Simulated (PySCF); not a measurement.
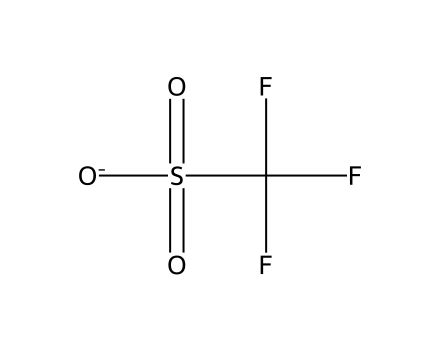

The species has charge −1 and is a spin singlet. The computed structure is the end point of a PBE0-D3(BJ)/def2-SVP optimisation. No frequency run is at hand to confirm it as a minimum. Level of theory: B3LYP/def2-SVPD, gas phase (PySCF 2.14.0).

Computed properties:

The species is CF₃O₃S⁻ (`O=S(=O)([O-])C(F)(F)F`).
- HOMO energy (Kohn–Sham orbital): −2.90 eV
- mean static polarisability: 52.8 bohr³

Run time: the TDDFT B3LYP/def2-SVPD run behind this (8 atoms in its input) took 60 s of wall time on one thread (processor not recorded).
